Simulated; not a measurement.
# Molecular dynamics of Cs₂LiGaO₆ (part 1 of 3)

System: Cs₂LiGaO₆ (10 atoms in the cell).
Method: DFT with PBE, PAW plane waves, no spin polarisation.

The structure is a generated one, with these elements put on the sites of a known structure type; it need not be a known phase.

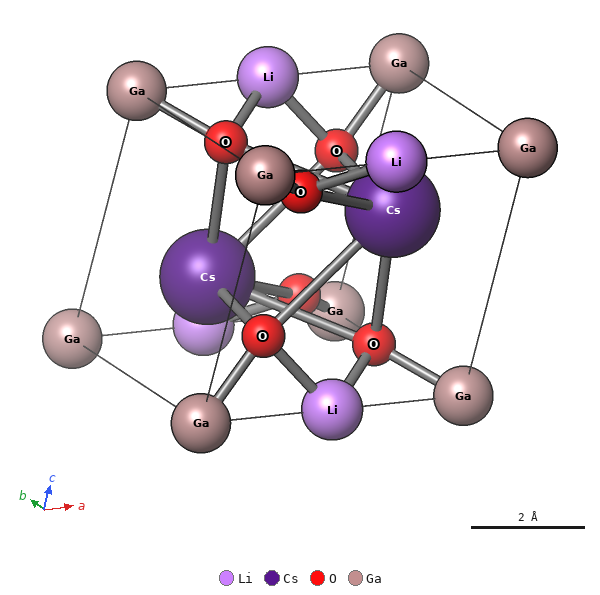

The input geometry (ball-and-stick view of the reduced cell, seen slightly off an axis).

## Input file
```yaml
crystal:
  lattice:
    - [3.07341416, 5.32330948, 0.0]
    - [-3.073415, 5.32330997, 0.0]
    - [0.0, 0.0, 5.002845]
  atoms:
    - { symbol: Li, position: [0.0, 0.0, 0.5] }
    - { symbol: Cs, position: [0.3333, 0.3333, 0.2699] }
    - { symbol: Cs, position: [0.6666, 0.6667, 0.7301] }
    - { symbol: O, position: [0.1388, 0.1392, 0.7618] }
    - { symbol: O, position: [0.722, 0.1388, 0.7618] }
    - { symbol: O, position: [0.1392, 0.722, 0.7618] }
    - { symbol: O, position: [0.278, 0.8608, 0.2382] }
    - { symbol: O, position: [0.8608, 0.8612, 0.2382] }
    - { symbol: O, position: [0.8612, 0.278, 0.2382] }
    - { symbol: Ga, position: [0.0, 0.0, 0.0] }
kpoints:
  mp_grid: { grid: [3, 3, 3] }
magnetization:
  spin_polarized: false
scf:
  occupations: { method: gaussian, width: 0.1 }
hamiltonian:
  pseudopotentials: { kind: paw }
  xc: pbe
basis:
  ecutwfc: 420
md:
  timestep: 0.5
  n_steps: 30
  ensemble: nve
  temperature: 300.0
  initial_velocities: maxwell_boltzmann
  seed: 419933
```

Command:
```bash
dft run input.yaml --threads 2 --pin off --max-ram 2560MiB --backend cpu --events-out ev --progress --plain --runs-dir out
```

## The program's output
```
Warning: md: disabling space-group detection — thermal motion breaks the input geometry's symmetry, so no spatial operation reduces the k-mesh or symmetrises the density; time reversal is kept, so that k and −k are solved as one point where they differ and the mesh holds both, and exact exchange and, on two spinor components, a DFT+U term hold to it where the run has them: on two components no moment then forms, and a state that bears one, which a typed moment (crystal.atoms[].spin; refused beside efield: under a hybrid functional) reaches, can lie lower, under hf by electronvolts; crystal.symmetry.detect: false (a key that needs symmetry detection or time reversal refuses this as the deck is read) with time_reversal: false beside it drops time reversal too
Engine: dft, aarch64-unknown-linux-gnu
Pseudopotentials: kind: paw
Pseudopotential: Li, paw, valence charge 3, recommended cutoff 420 eV (normal), Li.paw
Pseudopotential: Cs, paw, valence charge 9, recommended cutoff 420 eV (normal), Cs.paw
Pseudopotential: O, paw, valence charge 6, recommended cutoff 420 eV (normal), O.paw
Pseudopotential: Ga, paw, valence charge 13, recommended cutoff 420 eV (normal), Ga.paw
Functional definition: PBE
  parameter kappa = 0.804
  parameter beta = 0.06672455060314922
  exchange = pbe_x(kappa = kappa, mu = beta*pi^2/3)
  correlation = pbe_c(beta = beta)
Crystal: 10 atoms, lattice volume = 163.700 Å³
Basis set: ecut = 420 eV, 3203 PW (Γ), exchange–correlation on 90×90×72 points (8 copies of the dense FFT grid, shifted against one another)
Bands: 45, of which v1, the nominal top of the filled ones, is band 35 counted from 1 (34 counted from 0)
Symmetry: 1 space group operations
k-points: 14 of 27 (time reversal used)
Non-local potential: Li, projectors of the file, l = 0: 3, l = 1: 2, l = 2: 1
Non-local potential: Cs, projectors of the file, l = 0: 3, l = 1: 2, l = 2: 2, l = 3: 2
Non-local potential: O, projectors of the file, l = 0: 2, l = 1: 2, l = 2: 1
Non-local potential: Ga, projectors of the file, l = 0: 2, l = 1: 2, l = 2: 3, l = 3: 1
PAW form: soft (Blöchl's): semilocal exchange-correlation on the pseudo side does not see the compensation charge
PAW one-centre angular grid: Li, 110 points (default); XC on 64 Gauss nodes
PAW one-centre angular grid: Cs, 194 points (default); XC on 64 Gauss nodes
PAW one-centre angular grid: O, 110 points (default); XC on 64 Gauss nodes
PAW one-centre angular grid: Ga, 590 points (default); XC on 64 Gauss nodes
Initial density: superposition of atomic densities (neutral atoms: chi_scale 0, normalization atom), corrected by the library's trained network
Initial wavefunctions: pseudopotential atomic-orbital guess
Functional: x = pbe(κ = 0.804, μ = 0.2195149727645171), c = pbe(β = 0.06672455060314922)
SCF iter   1: F=—  HF=-18723.391488 eV  |F-HF|=—  |Δ(HF+E_count)|=         —  Δρ=1.17e-2  dr2=6.16e-2  ethr=1.77e-3  ⟨swp⟩=6.5  Hψ=2816  notcnv=0  defer=13
preconditioner: auto → LDOS  [metal: Δε(μ)=0.032 eV  Ē_g=13.297 eV  σ=0.100 eV  W_gap=0.18  n_scr=32 (ndim 8)  ℏωp=23.9 eV  f_vac=0.028  D(μ)=30.07/eV (n_scr^D=548)  β→1.0]
SCF iter   2: F=—  HF=-18723.406788 eV  |F-HF|=—  |Δ(HF+E_count)|=   1.53e-2  Δρ=1.87e-2  dr2=1.49e-1  ethr=8.81e-5  ⟨swp⟩=3.0  Hψ=1157  notcnv=0  defer=20
SCF iter   3: F=—  HF=-18723.382658 eV  |F-HF|=—  |Δ(HF+E_count)|=   2.41e-2  Δρ=1.85e-3  dr2=1.83e-3  ethr=8.81e-5  ⟨swp⟩=2.0  Hψ=674  notcnv=0  defer=20
SCF iter   4: F=—  HF=-18723.382479 eV  |F-HF|=—  |Δ(HF+E_count)|=   1.79e-4  Δρ=6.44e-4  dr2=4.07e-4  ethr=2.61e-6  ⟨swp⟩=1.8  Hψ=644  notcnv=0  defer=20
SCF iter   5: F=—  HF=-18723.382427 eV  |F-HF|=—  |Δ(HF+E_count)|=   5.16e-5  Δρ=2.99e-4  dr2=1.22e-4  ethr=5.81e-7  ⟨swp⟩=1.7  Hψ=685  notcnv=0  defer=20
SCF iter   6: F=—  HF=-18723.382434 eV  |F-HF|=—  |Δ(HF+E_count)|=   6.70e-6  Δρ=3.58e-4  dr2=8.42e-5  ethr=1.74e-7  ⟨swp⟩=2.0  Hψ=906  notcnv=0  defer=20
SCF iter   7: F=—  HF=-18723.382491 eV  |F-HF|=—  |Δ(HF+E_count)|=   5.75e-5  Δρ=6.27e-5  dr2=5.66e-6  ethr=1.20e-7  ⟨swp⟩=1.0  Hψ=607  notcnv=0  defer=20
SCF iter   8: F=—  HF=-18723.382578 eV  |F-HF|=—  |Δ(HF+E_count)|=   8.62e-5  Δρ=5.27e-5  dr2=2.34e-6  ethr=8.09e-9  ⟨swp⟩=2.3  Hψ=1013  notcnv=0  defer=20
SCF iter   9: F=—  HF=-18723.382577 eV  |F-HF|=—  |Δ(HF+E_count)|=   2.47e-7  Δρ=1.95e-5  dr2=5.57e-7  ethr=3.34e-9  ⟨swp⟩=2.0  Hψ=676  notcnv=0  defer=20
SCF iter  10: F=—  HF=-18723.382577 eV  |F-HF|=—  |Δ(HF+E_count)|=   6.00e-8  Δρ=1.73e-5  dr2=3.71e-7  ethr=7.96e-10  ⟨swp⟩=2.0  Hψ=683  notcnv=0  defer=20
SCF iter  11: F=—  HF=-18723.382577 eV  |F-HF|=—  |Δ(HF+E_count)|=   1.09e-7  Δρ=8.45e-6  dr2=9.99e-8  ethr=5.31e-10  ⟨swp⟩=2.0  Hψ=754  notcnv=0  defer=20
SCF iter  12: F=-18723.382577 eV  HF=-18723.382577 eV  |F-HF|=4.40e-10  |Δ(HF+E_count)|=   1.15e-8  Δρ=2.52e-6  dr2=5.87e-9  ethr=1.43e-11  ⟨swp⟩=3.0  Hψ=2547  notcnv=0
SCF 1 converged in 12 iterations: F = -18723.382577 eV  dr2 = 5.87e-9
  greatest PAW one-centre occupation: 1.000 electrons in one spin orbital (limit 2), on the Li atom at site 0 (counted from 0), in its partial waves of l = 0
md step     0: t =     0.00 fs  T =   300.0 K  F+E_penalty+E_count = -18723.38257727 eV  E_kin = 0.349002 eV  conserved = -18723.03357527 eV  (12 SCF iters)
Initial density: handed on by an earlier stage of this run
Initial wavefunctions: those handed on with the density
iter 1 solved again at ethr=2.60e-5 eV; its pass at ethr=3.10e-3 eV (dr2=1.82e-2 eV) is discarded
SCF iter   1: F=—  HF=-18723.384983 eV  |F-HF|=—  |Δ(HF+E_count)|=         —  Δρ=2.97e-3  dr2=2.28e-2  ethr=2.60e-5  ⟨swp⟩=1.0  Hψ=2193  notcnv=0
preconditioner: auto → LDOS  [metal: Δε(μ)=0.008 eV  Ē_g=13.376 eV  σ=0.100 eV  W_gap=0.05  n_scr=32 (ndim 8)  ℏωp=23.9 eV  f_vac=0.028  D(μ)=32.65/eV (n_scr^D=602)  β→1.0]
SCF iter   2: F=—  HF=-18723.384809 eV  |F-HF|=—  |Δ(HF+E_count)|=   1.74e-4  Δρ=2.11e-3  dr2=2.85e-3  ethr=2.60e-5  ⟨swp⟩=1.0  Hψ=630  notcnv=0
SCF iter   3: F=—  HF=-18723.384514 eV  |F-HF|=—  |Δ(HF+E_count)|=   2.95e-4  Δρ=9.90e-4  dr2=1.88e-3  ethr=4.07e-6  ⟨swp⟩=1.0  Hψ=630  notcnv=0
SCF iter   4: F=—  HF=-18723.384441 eV  |F-HF|=—  |Δ(HF+E_count)|=   7.35e-5  Δρ=3.35e-4  dr2=2.52e-4  ethr=2.69e-6  ⟨swp⟩=1.0  Hψ=630  notcnv=0
SCF iter   5: F=—  HF=-18723.384441 eV  |F-HF|=—  |Δ(HF+E_count)|=   1.44e-7  Δρ=8.56e-5  dr2=8.01e-6  ethr=3.60e-7  ⟨swp⟩=1.0  Hψ=630  notcnv=0
SCF iter   6: F=—  HF=-18723.384597 eV  |F-HF|=—  |Δ(HF+E_count)|=   1.56e-4  Δρ=4.96e-5  dr2=4.85e-6  ethr=1.14e-8  ⟨swp⟩=1.1  Hψ=632  notcnv=0
SCF iter   7: F=—  HF=-18723.384597 eV  |F-HF|=—  |Δ(HF+E_count)|=   9.36e-8  Δρ=2.00e-5  dr2=8.55e-7  ethr=6.93e-9  ⟨swp⟩=1.0  Hψ=630  notcnv=0
SCF iter   8: F=—  HF=-18723.384597 eV  |F-HF|=—  |Δ(HF+E_count)|=   1.66e-8  Δρ=1.63e-5  dr2=4.12e-7  ethr=1.22e-9  ⟨swp⟩=1.9  Hψ=705  notcnv=0
SCF iter   9: F=—  HF=-18723.384597 eV  |F-HF|=—  |Δ(HF+E_count)|=   2.99e-8  Δρ=8.51e-6  dr2=1.09e-7  ethr=5.89e-10  ⟨swp⟩=1.6  Hψ=650  notcnv=0
SCF iter  10: F=—  HF=-18723.384597 eV  |F-HF|=—  |Δ(HF+E_count)|=   8.50e-9  Δρ=3.97e-6  dr2=2.32e-8  ethr=1.56e-10  ⟨swp⟩=1.6  Hψ=686  notcnv=0
SCF iter  11: F=—  HF=-18723.384597 eV  |F-HF|=—  |Δ(HF+E_count)|=  8.00e-11  Δρ=2.90e-6  dr2=1.05e-8  ethr=1.43e-11  ⟨swp⟩=4.0  Hψ=1932  notcnv=0
SCF iter  12: F=-18723.384597 eV  HF=-18723.384597 eV  |F-HF|=7.37e-9  |Δ(HF+E_count)|=  9.28e-10  Δρ=2.02e-6  dr2=8.32e-9  ethr=1.43e-11  ⟨swp⟩=3.1  Hψ=1661  notcnv=0
SCF 2 converged in 12 iterations: F = -18723.384597 eV  dr2 = 8.32e-9
md step     1: t =     0.50 fs  T =   301.7 K  F+E_penalty+E_count = -18723.38459737 eV  E_kin = 0.351022 eV  conserved = -18723.03357585 eV  (12 SCF iters)
[... from here on the SCF iterations and repeated set-up lines of each step are left out, up to the last step ...]
SCF 3 converged in 12 iterations: F = -18723.386396 eV  dr2 = 8.58e-9
md step     2: t =     1.00 fs  T =   303.3 K  F+E_penalty+E_count = -18723.38639637 eV  E_kin = 0.352820 eV  conserved = -18723.03357624 eV  (12 SCF iters)
SCF 4 converged in 12 iterations: F = -18723.387966 eV  dr2 = 9.46e-9
md step     3: t =     1.50 fs  T =   304.6 K  F+E_penalty+E_count = -18723.38796561 eV  E_kin = 0.354389 eV  conserved = -18723.03357647 eV  (12 SCF iters)
SCF 5 converged in 12 iterations: F = -18723.389299 eV  dr2 = 9.14e-9
md step     4: t =     2.00 fs  T =   305.8 K  F+E_penalty+E_count = -18723.38929861 eV  E_kin = 0.355722 eV  conserved = -18723.03357655 eV  (12 SCF iters)
SCF 6 converged in 4 iterations: F = -18723.390391 eV  dr2 = 2.86e-9
md step     5: t =     2.50 fs  T =   306.7 K  F+E_penalty+E_count = -18723.39039104 eV  E_kin = 0.356814 eV  conserved = -18723.03357655 eV  (4 SCF iters)
SCF 7 converged in 3 iterations: F = -18723.391241 eV  dr2 = 6.99e-9
md step     6: t =     3.00 fs  T =   307.4 K  F+E_penalty+E_count = -18723.39124071 eV  E_kin = 0.357664 eV  conserved = -18723.03357660 eV  (3 SCF iters)
SCF 8 converged in 3 iterations: F = -18723.391847 eV  dr2 = 2.18e-9
md step     7: t =     3.50 fs  T =   308.0 K  F+E_penalty+E_count = -18723.39184750 eV  E_kin = 0.358271 eV  conserved = -18723.03357648 eV  (3 SCF iters)
SCF 9 converged in 3 iterations: F = -18723.392213 eV  dr2 = 2.04e-9
md step     8: t =     4.00 fs  T =   308.3 K  F+E_penalty+E_count = -18723.39221327 eV  E_kin = 0.358637 eV  conserved = -18723.03357607 eV  (3 SCF iters)
SCF 10 converged in 2 iterations: F = -18723.392342 eV  dr2 = 7.89e-9
md step     9: t =     4.50 fs  T =   308.4 K  F+E_penalty+E_count = -18723.39234173 eV  E_kin = 0.358766 eV  conserved = -18723.03357544 eV  (2 SCF iters)
SCF 11 converged in 12 iterations: F = -18723.392238 eV  dr2 = 7.49e-9
md step    10: t =     5.00 fs  T =   308.3 K  F+E_penalty+E_count = -18723.39223833 eV  E_kin = 0.358664 eV  conserved = -18723.03357468 eV  (12 SCF iters)
SCF 12 converged in 4 iterations: F = -18723.391910 eV  dr2 = 4.38e-9
md step    11: t =     5.50 fs  T =   308.0 K  F+E_penalty+E_count = -18723.39191010 eV  E_kin = 0.358336 eV  conserved = -18723.03357398 eV  (4 SCF iters)
SCF 13 converged in 4 iterations: F = -18723.391365 eV  dr2 = 4.85e-9
md step    12: t =     6.00 fs  T =   307.6 K  F+E_penalty+E_count = -18723.39136542 eV  E_kin = 0.357792 eV  conserved = -18723.03357327 eV  (4 SCF iters)
SCF 14 converged in 3 iterations: F = -18723.390614 eV  dr2 = 6.37e-9
md step    13: t =     6.50 fs  T =   306.9 K  F+E_penalty+E_count = -18723.39061393 eV  E_kin = 0.357041 eV  conserved = -18723.03357265 eV  (3 SCF iters)
SCF 15 converged in 4 iterations: F = -18723.389666 eV  dr2 = 4.52e-9
md step    14: t =     7.00 fs  T =   306.1 K  F+E_penalty+E_count = -18723.38966628 eV  E_kin = 0.356094 eV  conserved = -18723.03357211 eV  (4 SCF iters)
SCF 16 converged in 3 iterations: F = -18723.388534 eV  dr2 = 2.64e-9
md step    15: t =     7.50 fs  T =   305.1 K  F+E_penalty+E_count = -18723.38853391 eV  E_kin = 0.354962 eV  conserved = -18723.03357152 eV  (3 SCF iters)
SCF 17 converged in 3 iterations: F = -18723.387229 eV  dr2 = 7.41e-9
md step    16: t =     8.00 fs  T =   304.0 K  F+E_penalty+E_count = -18723.38722892 eV  E_kin = 0.353658 eV  conserved = -18723.03357085 eV  (3 SCF iters)
SCF 18 converged in 3 iterations: F = -18723.385764 eV  dr2 = 2.61e-9
md step    17: t =     8.50 fs  T =   302.7 K  F+E_penalty+E_count = -18723.38576386 eV  E_kin = 0.352194 eV  conserved = -18723.03357004 eV  (3 SCF iters)
SCF 19 converged in 3 iterations: F = -18723.384151 eV  dr2 = 1.86e-9
md step    18: t =     9.00 fs  T =   301.4 K  F+E_penalty+E_count = -18723.38415147 eV  E_kin = 0.350582 eV  conserved = -18723.03356909 eV  (3 SCF iters)
SCF 20 converged in 2 iterations: F = -18723.382405 eV  dr2 = 4.20e-9
md step    19: t =     9.50 fs  T =   299.9 K  F+E_penalty+E_count = -18723.38240457 eV  E_kin = 0.348836 eV  conserved = -18723.03356823 eV  (2 SCF iters)
SCF 21 converged in 12 iterations: F = -18723.380536 eV  dr2 = 5.46e-9
md step    20: t =    10.00 fs  T =   298.3 K  F+E_penalty+E_count = -18723.38053587 eV  E_kin = 0.346968 eV  conserved = -18723.03356738 eV  (12 SCF iters)
SCF 22 converged in 4 iterations: F = -18723.378558 eV  dr2 = 6.38e-9
md step    21: t =    10.50 fs  T =   296.6 K  F+E_penalty+E_count = -18723.37855781 eV  E_kin = 0.344991 eV  conserved = -18723.03356656 eV  (4 SCF iters)
SCF 23 converged in 3 iterations: F = -18723.376482 eV  dr2 = 5.50e-9
md step    22: t =    11.00 fs  T =   294.8 K  F+E_penalty+E_count = -18723.37648243 eV  E_kin = 0.342916 eV  conserved = -18723.03356600 eV  (3 SCF iters)
SCF 24 converged in 3 iterations: F = -18723.374321 eV  dr2 = 4.93e-9
md step    23: t =    11.50 fs  T =   292.9 K  F+E_penalty+E_count = -18723.37432120 eV  E_kin = 0.340756 eV  conserved = -18723.03356558 eV  (3 SCF iters)
SCF 25 converged in 3 iterations: F = -18723.372085 eV  dr2 = 8.89e-9
md step    24: t =    12.00 fs  T =   291.0 K  F+E_penalty+E_count = -18723.37208498 eV  E_kin = 0.338520 eV  conserved = -18723.03356512 eV  (3 SCF iters)
SCF 26 converged in 3 iterations: F = -18723.369784 eV  dr2 = 3.14e-9
md step    25: t =    12.50 fs  T =   289.0 K  F+E_penalty+E_count = -18723.36978391 eV  E_kin = 0.336219 eV  conserved = -18723.03356455 eV  (3 SCF iters)
SCF 27 converged in 3 iterations: F = -18723.367427 eV  dr2 = 6.91e-9
```

Time and hardware: the run behind this (10 atoms in its input) needed 99 s of wall time on 2 threads (processor not recorded). The program was a development build.
